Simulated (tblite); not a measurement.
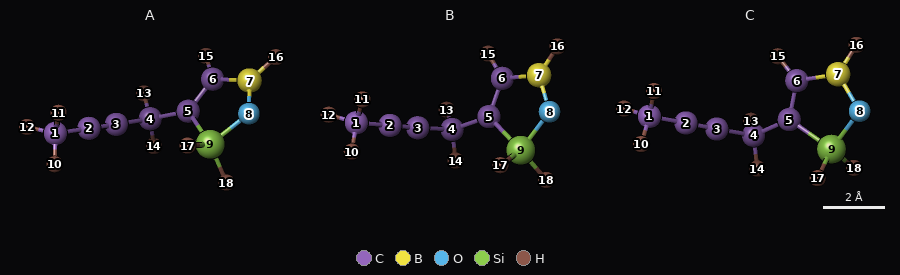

3 geometries from one relaxation of C₆H₉BOSi, in shuffled order. The picture is a ball-and-stick view, seen at a tilt.

Computed with tblite, GFN2-xTB geometry optimisation, gas phase. 

Question: Put them in the order of the run, from the start to the converged end.

Answer: C, B, A. They are steps 0, 98, 142, at +74.1 kJ/mol, +3.32 kJ/mol relative to the last. Over 142 geometry steps the energy falls by 74.1 kJ/mol. The largest move after the best rigid fit is that of H17, 1.65 Å. By element the largest moves are H 1.65 Å, Si 0.88 Å, C 0.79 Å, B 0.56 Å, O 0.36 Å. Some distances before and after: B7–O8 1.483 → 1.354 Å, O8–Si9 1.731 → 1.652 Å, C5–Si9 1.821 → 1.897 Å, C1–H10 1.116 → 1.090 Å. Among the angles between lasting bonds that change: B7–O8–Si9 102.4° → 115.3°, C6–B7–H16 118.8° → 128.3°, C5–Si9–O8 99.9° → 92.6°. Among other motions, torsion angles change about C4–C5 by about 60°, B7–O8 by about 20°.

The GFN2-xTB geometry optimisation behind this (18 atoms in its input) needed 1.1 s (wall time) on one thread of Arm Neoverse V1, with a peak memory of 0.18 GiB. The host was shared, so the time is rough.
